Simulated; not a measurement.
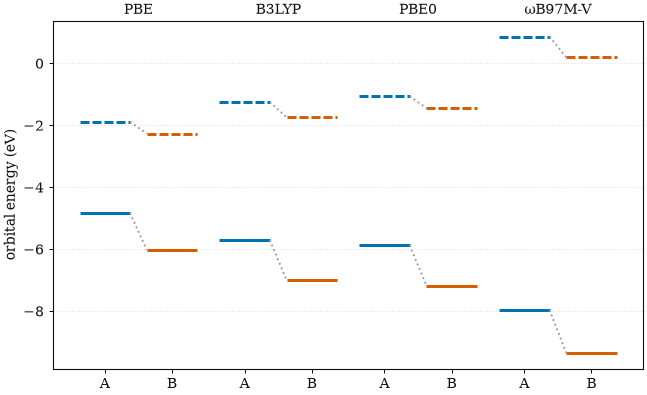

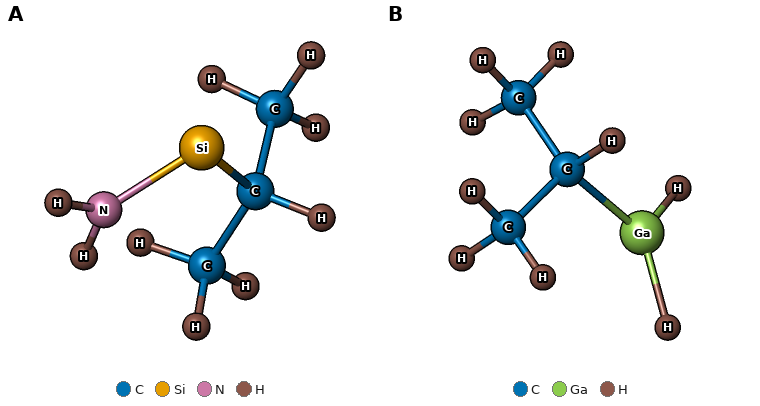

One change: A, C₃H₉NSi (SMILES CC(C)[Si]N), becomes B, C₃H₉Ga (SMILES C[CH](C)[GaH2]). SiNH₂ (bound through Si) on C is replaced by GaH₂. HOMO (solid) and LUMO (dashed) computed in def2-TZVPP at PBE0-D4/def2-TZVP geometries, both minima by their frequencies, gas phase. Empty levels above zero depend strongly on the basis.

Q: What does the change do to HOMO and LUMO?

A: PBE: the HOMO falls by 1.20 eV, the LUMO falls by 0.38 eV, and the separation goes from 2.94 to 3.76 eV. B3LYP: the HOMO falls by 1.30 eV, the LUMO falls by 0.50 eV, and the separation goes from 4.46 to 5.26 eV. PBE0: the HOMO falls by 1.31 eV, the LUMO falls by 0.39 eV, and the separation goes from 4.81 to 5.73 eV. ωB97M-V: the HOMO falls by 1.39 eV, the LUMO falls by 0.67 eV, and the separation goes from 8.83 to 9.55 eV.

Q: Do the functionals agree on the effect?

A: They agree on the direction for both levels; the HOMO shift lies between −1.39 and −1.20 eV and the LUMO shift between −0.67 and −0.38 eV, while the separations themselves differ by up to 5.9 eV between functionals.

Known limits of this run: one conformer of each flexible molecule.
